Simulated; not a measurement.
# Nudged elastic band of SnH₄SCl₂O

The run: nudged elastic band of SnH₄SCl₂O. Method and program: RKS BHLYP-D4/def2-SVP.

It belongs to a series of runs on one base structure; here: band between the two ends. Figures and captions count atoms from 1; the log counts them from 0 in places.

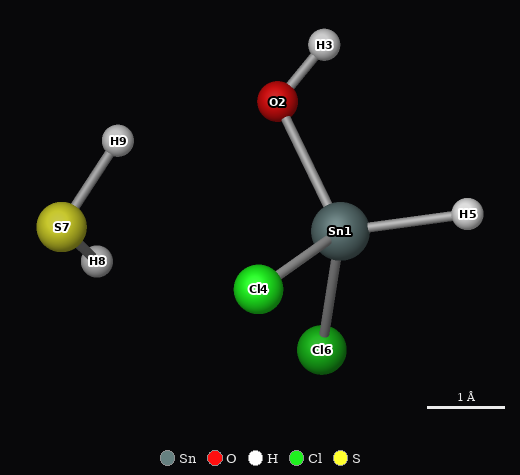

The structure as given in the input (ball-and-stick view, seen at a tilt; atoms are numbered from 1 in the order of the input). Sticks mark near contacts.

## Input
```yaml
crystal:
  periodic: [false, false, false]
  atoms:
    - { symbol: Sn, position_ang: [-0.168901, 0.145435, -0.053198] }
    - { symbol: O, position_ang: [-0.155479, -0.151176, 1.88876] }
    - { symbol: H, position_ang: [-0.685073, 0.46996, 2.387662] }
    - { symbol: Cl, position_ang: [1.997073, 0.509593, -0.793906] }
    - { symbol: H, position_ang: [-1.138587, 1.484403, -0.435751] }
    - { symbol: Cl, position_ang: [-1.062988, -1.754194, -1.059509] }
    - { symbol: S, position_ang: [1.734636, -2.762997, 1.34708] }
    - { symbol: H, position_ang: [0.627599, -3.443935, 1.020291] }
    - { symbol: H, position_ang: [1.068022, -1.934387, 2.165171] }
basis:
  gaussian: { orbitals: def2-SVP }
hamiltonian:
  xc: { name: BHLYP }
  dispersion: d4
neb:
  order_check: false
  images: 5
  f_tol: 0.03
  max_iterations: 60
  final_atoms:
    - { symbol: Sn, position_ang: [0.48403219, -0.41356872, -0.01465595] }
    - { symbol: O, position_ang: [-0.63856604, -0.34990537, 2.32334297] }
    - { symbol: H, position_ang: [-1.54293527, -0.59041733, 2.10945194] }
    - { symbol: Cl, position_ang: [1.45164915, -0.66271439, -2.158384] }
    - { symbol: H, position_ang: [0.65547326, 1.22143654, 0.36124749] }
    - { symbol: Cl, position_ang: [-1.76910051, -0.98105735, -0.45298065] }
    - { symbol: S, position_ang: [1.6392872, -2.13123454, 1.19221797] }
    - { symbol: H, position_ang: [2.29401199, -2.56398003, 0.1056068] }
    - { symbol: H, position_ang: [-0.35754999, -0.96585682, 3.00075343] }
  initial_path:
    images:
      - { positions_ang: [[-0.168901, 0.145435, -0.053198], [-0.155479, -0.151176, 1.88876], [-0.685073, 0.46996, 2.387662], [1.997073, 0.509593, -0.793906], [-1.138587, 1.484403, -0.435751], [-1.062988, -1.754194, -1.059509], [1.734636, -2.762997, 1.34708], [0.627599, -3.443935, 1.020291], [1.068022, -1.934387, 2.165171]] }
      - { positions_ang: [[-0.11664292, 0.09614658, -0.0349757], [-0.10298183, -0.10150139, 2.02964854], [-0.75762532, 0.2159659, 2.47647626], [2.08318829, 0.34598533, -0.80091345], [-1.04186727, 1.45945466, -0.48149831], [-1.08653775, -1.82935523, -0.97098711], [1.63759857, -2.56214107, 1.18366495], [0.64125397, -3.40297332, 0.92836597], [0.95991625, -1.65887946, 2.13681886]] }
      - { positions_ang: [[-0.06438483, 0.04685816, -0.0167534], [-0.05048465, -0.05182679, 2.17053708], [-0.83017763, -0.0380282, 2.56529051], [2.16930357, 0.18237767, -0.8079209], [-0.94514754, 1.43450632, -0.52724562], [-1.1100875, -1.90451646, -0.88246522], [1.54056114, -2.36128514, 1.02024989], [0.65490895, -3.36201163, 0.83644093], [0.8518105, -1.38337193, 2.10846671]] }
      - { positions_ang: [[-0.01212675, -0.00243026, 0.00146891], [0.00201252, -0.00215218, 2.31142562], [-0.90272995, -0.2920223, 2.65410477], [2.25541886, 0.01877, -0.81492835], [-0.8484278, 1.40955798, -0.57299293], [-1.13363725, -1.97967769, -0.79394333], [1.44352371, -2.1604292, 0.85683484], [0.66856392, -3.32104995, 0.7445159], [0.74370475, -1.10786439, 2.08011457]] }
      - { positions_ang: [[0.15325957, -0.13947641, -0.00390604], [-0.21151367, -0.11806991, 2.31539807], [-1.11613172, -0.39148731, 2.47255383], [1.98749562, -0.20839147, -1.2627469], [-0.34712745, 1.34685083, -0.26157945], [-1.34545834, -1.64680424, -0.6802891], [1.50877821, -2.15069765, 0.96862922], [1.21037994, -3.06869331, 0.5315462], [0.37661984, -1.06052853, 2.38699419]] }
      - { positions_ang: [[0.31864588, -0.27652257, -0.009281], [-0.42503985, -0.23398764, 2.31937052], [-1.3295335, -0.49095232, 2.29100288], [1.71957239, -0.43555293, -1.71056545], [0.15417291, 1.28414369, 0.04983402], [-1.55727942, -1.31393079, -0.56663488], [1.57403271, -2.1409661, 1.08042359], [1.75219597, -2.81633667, 0.3185765], [0.00953492, -1.01319268, 2.69387381]] }
      - { positions_ang: [[0.48403219, -0.41356872, -0.01465595], [-0.63856604, -0.34990537, 2.32334297], [-1.54293527, -0.59041733, 2.10945194], [1.45164915, -0.66271439, -2.158384], [0.65547326, 1.22143654, 0.36124749], [-1.76910051, -0.98105735, -0.45298065], [1.6392872, -2.13123454, 1.19221797], [2.29401199, -2.56398003, 0.1056068], [-0.35754999, -0.96585682, 3.00075343]] }
```

Launch command:
```bash
dft run input.yaml --threads 4 --pin off --max-ram 5120MiB --backend cpu --events-out ev --progress --plain --runs-dir out
```

## Log
```
Engine: dft, aarch64-unknown-linux-gnu
Functional definition: BHLYP
  parameter a = 0.5
  exchange = (1 - a)*b88_x + a*exact_x
  correlation = lyp_c
1242 factors; integrals over basis functions are off by at most 4.3e-4 eV
mean field evaluation 1: about -43806.3215 eV, gradient 4.7e1 eV
mean field evaluation 2: about -43802.5866 eV, gradient 6.5e1 eV
mean field evaluation 4: about -43810.7261 eV, gradient 2.0e0 eV
mean field evaluation 8: about -43810.7417 eV, gradient 9.1e-2 eV
mean field -43810.74176787 eV, -1610.0150639817 hartree, gradient 5.4e-5 eV, S^2 0.000000; 0 other end points of the search recorded, 0 dependent functions left out
the calculation of the forces begins
reference -43810.74194938 eV, -1610.0150706524 hartree; 42, 42 occupied and 72, 72 virtual orbitals, 1242 factors
1246 factors; integrals over basis functions are off by at most 8.9e-4 eV
mean field evaluation 16: about -43808.2533 eV, gradient 4.1e1 eV
mean field -43811.61398041 eV, -1610.0471172017 hartree, gradient 5.4e-5 eV, S^2 0.000000; 0 other end points of the search recorded, 0 dependent functions left out
[... from here on the field's lines of each further geometry are left out, up to the last ...]
NEB iter   1: max|band force component| = 1.552e1 eV/Å  barrier→ = 3.3143 eV  barrier← = 4.2085 eV  Δτ_max = 0.2000 Å  (179 SCF iters)
NEB iter   2: max|band force component| = 6.858e0 eV/Å  barrier→ = 1.4506 eV  barrier← = 2.3448 eV  Δτ_max = 0.2000 Å  (155 SCF iters)
NEB iter   3: max|band force component| = 2.499e0 eV/Å  barrier→ = 0.7726 eV  barrier← = 1.6668 eV  Δτ_max = 0.2000 Å  (152 SCF iters)
NEB iter   4: max|band force component| = 2.055e0 eV/Å  barrier→ = 0.5217 eV  barrier← = 1.4159 eV  Δτ_max = 0.2000 Å  (147 SCF iters)
NEB iter   5: max|band force component| = 3.466e0 eV/Å  barrier→ = 0.5927 eV  barrier← = 1.4869 eV  Δτ_max = 0.1002 Å  (141 SCF iters)
NEB iter   6: max|band force component| = 6.496e-1 eV/Å  barrier→ = 0.5455 eV  barrier← = 1.4397 eV  Δτ_max = 0.1977 Å  (140 SCF iters)
NEB iter   7: max|band force component| = 1.079e0 eV/Å  barrier→ = 0.4757 eV  barrier← = 1.3699 eV  Δτ_max = 0.1025 Å  (141 SCF iters)
NEB iter   8: max|band force component| = 1.258e0 eV/Å  barrier→ = 0.4243 eV  barrier← = 1.3185 eV  Δτ_max = 0.0502 Å  (140 SCF iters)
NEB iter   9: max|band force component| = 9.646e-1 eV/Å  barrier→ = 0.3956 eV  barrier← = 1.2899 eV  Δτ_max = 0.0500 Å  (145 SCF iters)
NEB iter  10: max|band force component| = 4.088e-1 eV/Å  barrier→ = 0.3815 eV  barrier← = 1.2757 eV  CI = image 2  Δτ_max = 0.1011 Å  (142 SCF iters)
NEB iter  11: max|band force component| = 5.902e-1 eV/Å  barrier→ = 0.3919 eV  barrier← = 1.2861 eV  CI = image 2  Δτ_max = 0.0502 Å  (139 SCF iters)
NEB iter  12: max|band force component| = 2.613e-1 eV/Å  barrier→ = 0.3970 eV  barrier← = 1.2912 eV  CI = image 2  Δτ_max = 0.1003 Å  (144 SCF iters)
NEB iter  13: max|band force component| = 2.954e-1 eV/Å  barrier→ = 0.3918 eV  barrier← = 1.2860 eV  CI = image 2  Δτ_max = 0.2000 Å  (141 SCF iters)
NEB iter  14: max|band force component| = 4.248e-1 eV/Å  barrier→ = 0.3911 eV  barrier← = 1.2853 eV  CI = image 2  Δτ_max = 0.1987 Å  (140 SCF iters)
NEB iter  15: max|band force component| = 1.000e0 eV/Å  barrier→ = 0.4654 eV  barrier← = 1.3596 eV  CI = image 2  Δτ_max = 0.1012 Å  (141 SCF iters)
NEB iter  16: max|band force component| = 7.119e-1 eV/Å  barrier→ = 0.5168 eV  barrier← = 1.4110 eV  CI = image 2  Δτ_max = 0.1930 Å  (142 SCF iters)
NEB iter  17: max|band force component| = 6.556e-1 eV/Å  barrier→ = 0.5696 eV  barrier← = 1.4638 eV  CI = image 2  Δτ_max = 0.1674 Å  (152 SCF iters)
NEB iter  18: max|band force component| = 3.951e-1 eV/Å  barrier→ = 0.5574 eV  barrier← = 1.4516 eV  CI = image 2  Δτ_max = 0.1260 Å  (140 SCF iters)
NEB iter  19: max|band force component| = 3.848e-1 eV/Å  barrier→ = 0.5489 eV  barrier← = 1.4431 eV  CI = image 2  Δτ_max = 0.0416 Å  (137 SCF iters)
NEB iter  20: max|band force component| = 3.066e-1 eV/Å  barrier→ = 0.5471 eV  barrier← = 1.4413 eV  CI = image 2  Δτ_max = 0.0788 Å  (136 SCF iters)
NEB iter  21: max|band force component| = 1.097e-1 eV/Å  barrier→ = 0.5456 eV  barrier← = 1.4398 eV  CI = image 2  Δτ_max = 0.0643 Å  (143 SCF iters)
NEB iter  22: max|band force component| = 5.099e-2 eV/Å  barrier→ = 0.5431 eV  barrier← = 1.4373 eV  CI = image 2  Δτ_max = 0.0625 Å  (142 SCF iters)
NEB iter  23: max|band force component| = 8.503e-2 eV/Å  barrier→ = 0.5426 eV  barrier← = 1.4368 eV  CI = image 2  Δτ_max = 0.0315 Å  (142 SCF iters)
NEB iter  24: max|band force component| = 4.465e-2 eV/Å  barrier→ = 0.5423 eV  barrier← = 1.4365 eV  CI = image 2  Δτ_max = 0.0314 Å  (144 SCF iters)
NEB iter  25: max|band force component| = 4.679e-2 eV/Å  barrier→ = 0.5420 eV  barrier← = 1.4363 eV  CI = image 2  Δτ_max = 0.0158 Å  (143 SCF iters)
NEB iter  26: max|band force component| = 3.278e-2 eV/Å  barrier→ = 0.5418 eV  barrier← = 1.4360 eV  CI = image 2  Δτ_max = 0.0158 Å  (133 SCF iters)
NEB iter  27: max|band force component| = 2.992e-2 eV/Å  barrier→ = 0.5417 eV  barrier← = 1.4359 eV  CI = image 2  Δτ_max = 0.0079 Å  (240 SCF iters)
the calculation of the forces begins
reference -43810.16861917 eV, -1609.9940011558 hartree; 42, 42 occupied and 72, 72 virtual orbitals, 1243 factors
1243 factors; integrals over basis functions are off by at most 1.5e-3 eV
mean field -43810.16844096 eV, -1609.9939946067 hartree, gradient 1.5e-5 eV, S^2 0.000000; 1 other end points of the search recorded, 0 dependent functions left out
the calculation of the forces begins
reference -43810.16861917 eV, -1609.9940011558 hartree; 42, 42 occupied and 72, 72 virtual orbitals, 1243 factors
NEB iter  28: max|band force component| = 2.992e-2 eV/Å  barrier→ = 0.5416 eV  barrier← = 1.4358 eV  CI = image 2  Δτ_max = 0.0000 Å  (50 SCF iters)
```

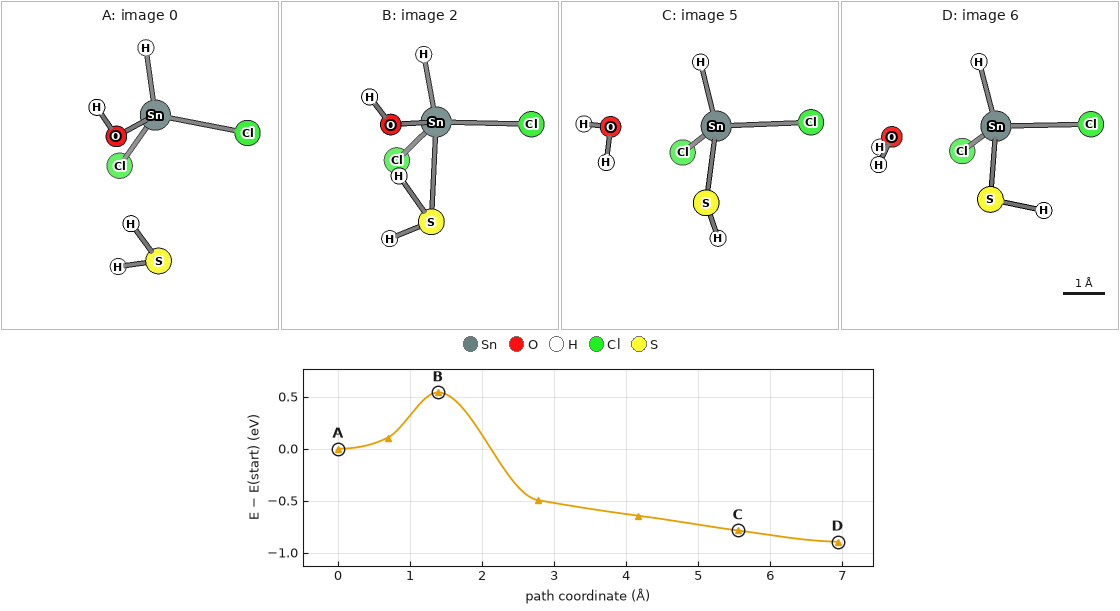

Images of the last band (counted from 0; ball-and-stick, seen at a tilt) above the energy along the path; the line is a cubic interpolation that uses the forces. The highest image is number 2, 0.542 eV above the start and 1.436 eV above the end (the climbing image); the end lies 0.894 eV below the start. The path is 6.93 Å long. The band converged in 28 iterations.

```
Total energy: -43810.61513721 eV, -1610.0104103911 hartree
Atom 0 at     0.089915    -0.280566    -0.047351 Å, force    -0.000367    -0.000262     0.001978 eV/Å
Atom 1 at    -0.046529    -0.285106     2.038718 Å, force    -0.004256    -0.008337     0.009964 eV/Å
Atom 2 at    -0.564615     0.261105     2.631660 Å, force    -0.001226     0.007560    -0.005710 eV/Å
Atom 3 at     2.087258     0.509644    -0.993424 Å, force     0.003164     0.002861    -0.002853 eV/Å
Atom 4 at    -0.947544     1.057908    -0.218381 Å, force    -0.000463    -0.000384    -0.001457 eV/Å
Atom 5 at    -1.105256    -1.936297    -1.229172 Å, force     0.000921     0.001174     0.000010 eV/Å
Atom 6 at     1.493095    -2.262533     1.161249 Å, force    -0.003706     0.005540    -0.002685 eV/Å
Atom 7 at     0.518015    -3.170519     1.004642 Å, force    -0.002017    -0.004420     0.002379 eV/Å
Atom 8 at     0.691962    -1.330933     2.118659 Å, force     0.007951    -0.003732    -0.001626 eV/Å
Dipole moment:    -0.412029     0.159028     0.702398 e Å
this run last wrote the band of iteration 28 to [file]; this run last wrote the band within `neb.f_tol` of iteration 27 to [file]
```

## The last band as extended XYZ (Å, eV, eV/Å)
```
9
Properties=species:S:1:pos:R:3:forces:R:3 image=0 energy=-43811.15658
Sn   -0.1689    0.1454   -0.0532   -0.0176  -0.0109  -0.0006
O    -0.1555   -0.1512    1.8888   -0.0008   0.0046   0.0069
H    -0.6851    0.4700    2.3877    0.0052  -0.0007  -0.0090
Cl    1.9971    0.5096   -0.7939    0.0104   0.0035  -0.0013
H    -1.1386    1.4844   -0.4358   -0.0007   0.0006   0.0011
Cl   -1.0630   -1.7542   -1.0595    0.0051   0.0058   0.0034
S     1.7346   -2.7630    1.3471   -0.0067  -0.0114  -0.0102
H     0.6276   -3.4439    1.0203    0.0099   0.0049   0.0019
H     1.0680   -1.9344    2.1652   -0.0047   0.0036   0.0077
9
Properties=species:S:1:pos:R:3:forces:R:3 image=1 energy=-43811.04906
Sn   -0.0268   -0.0895    0.0118   -0.0760   0.1008   0.0299
O    -0.1148   -0.2279    1.9947   -0.0342   0.0419  -0.0222
H    -0.6685    0.4111    2.4413   -0.0554   0.1036  -0.1198
Cl    2.0575    0.4909   -0.8679   -0.0291  -0.0169   0.0572
H    -1.0246    1.2462   -0.2986   -0.0597   0.0954  -0.0569
Cl   -1.0680   -1.8506   -1.1380    0.0214   0.0222   0.0620
S     1.5733   -2.4328    1.1744    0.0576  -0.0914   0.0100
H     0.5287   -3.2523    0.9941    0.0155  -0.0422   0.0084
H     0.9596   -1.7324    2.1549    0.1598  -0.2134   0.0314
9
Properties=species:S:1:pos:R:3:forces:R:3 image=2 energy=-43810.61496
Sn    0.0899   -0.2806   -0.0474   -0.0004  -0.0003   0.0020
O    -0.0465   -0.2851    2.0387   -0.0043  -0.0083   0.0100
H    -0.5646    0.2611    2.6317   -0.0012   0.0076  -0.0057
Cl    2.0873    0.5096   -0.9934    0.0032   0.0029  -0.0029
H    -0.9475    1.0579   -0.2184   -0.0005  -0.0004  -0.0015
Cl   -1.1053   -1.9363   -1.2292    0.0009   0.0012   0.0000
S     1.4931   -2.2625    1.1612   -0.0037   0.0055  -0.0027
H     0.5180   -3.1705    1.0046   -0.0020  -0.0044   0.0024
H     0.6920   -1.3309    2.1187    0.0080  -0.0037  -0.0016
9
Properties=species:S:1:pos:R:3:forces:R:3 image=3 energy=-43811.65095
Sn    0.3290   -0.5151   -0.2938    0.0247  -0.0265  -0.0351
O    -0.3404   -0.3354    2.3289   -0.0439  -0.0177   0.0370
H    -0.6637    0.2681    2.9943   -0.0052   0.0015   0.0500
Cl    2.0890    0.3972   -1.5645   -0.0021  -0.0157  -0.0746
H    -0.6302    0.8368    0.0039    0.0409  -0.0208   0.0320
Cl   -1.0509   -1.9289   -1.5741    0.0053   0.0065  -0.0383
S     1.5883   -2.1756    0.9520    0.0231   0.0043  -0.0348
H     0.5876   -3.0688    0.8874    0.0049   0.0156  -0.0187
H     0.3076   -0.9154    2.7325   -0.0477   0.0528   0.0825
9
Properties=species:S:1:pos:R:3:forces:R:3 image=4 energy=-43811.79962
Sn    0.5039   -0.4306   -0.2804    0.0036   0.0027   0.0098
O    -0.5861   -0.4774    2.2877   -0.0237  -0.0392   0.0257
H    -1.1378   -0.0023    2.9057   -0.0362  -0.0006  -0.0242
Cl    1.8964    0.0616   -2.1156   -0.0094  -0.0249  -0.0431
H    -0.0438    1.0881    0.1906    0.0458   0.0238   0.0121
Cl   -1.2281   -1.7541   -1.1361   -0.0117   0.0207   0.0347
S     1.8293   -1.9699    1.0292    0.0155   0.0093  -0.0027
H     0.9517   -2.9565    0.7815    0.0259   0.0148   0.0034
H     0.0308   -0.9961    2.8040   -0.0098  -0.0067  -0.0157
9
Properties=species:S:1:pos:R:3:forces:R:3 image=5 energy=-43811.94234
Sn    0.5393   -0.3540   -0.1061    0.0007   0.0125   0.0197
O    -0.5496   -0.3082    2.3173    0.0000   0.0068   0.0106
H    -1.4954   -0.4003    2.4256   -0.0284  -0.0249  -0.0444
Cl    1.5961   -0.2936   -2.2162   -0.0243  -0.0312  -0.0107
H     0.3835    1.2692    0.3060    0.0356   0.0138   0.0041
Cl   -1.4749   -1.4513   -0.6115   -0.0159   0.0217   0.0350
S     1.9017   -1.8817    1.1743    0.0042   0.0042   0.0111
H     1.4723   -2.9323    0.4576    0.0401   0.0010  -0.0202
H    -0.1567   -1.0850    2.7196   -0.0119  -0.0039  -0.0053
9
Properties=species:S:1:pos:R:3:forces:R:3 image=6 energy=-43812.05080
Sn    0.4840   -0.4136   -0.0147   -0.0076   0.0115   0.0126
O    -0.6386   -0.3499    2.3233   -0.0199  -0.0199   0.0145
H    -1.5429   -0.5904    2.1095    0.0145   0.0097  -0.0108
Cl    1.4516   -0.6627   -2.1584    0.0015  -0.0005  -0.0049
H     0.6555    1.2214    0.3612   -0.0053  -0.0209   0.0005
Cl   -1.7691   -0.9811   -0.4530    0.0073   0.0033  -0.0008
S     1.6393   -2.1312    1.1922   -0.0095   0.0061   0.0086
H     2.2940   -2.5640    0.1056    0.0102  -0.0063  -0.0139
H    -0.3575   -0.9659    3.0008    0.0089   0.0170  -0.0057
```

## Key numbers

| quantity | value |
| --- | --- |
| outcome | converged |
| highest image above the start | 0.542 eV |
| highest image above the end | 1.436 eV |
| hardware | 4 threads of Arm Neoverse V1, 24 GiB of memory available, shared host |
| wall time | 4.8 min (CPU time 18 min) |
| peak memory | 0.33 GiB |

## Remarks

Whether the highest image is a saddle point, and of what order, was not checked.
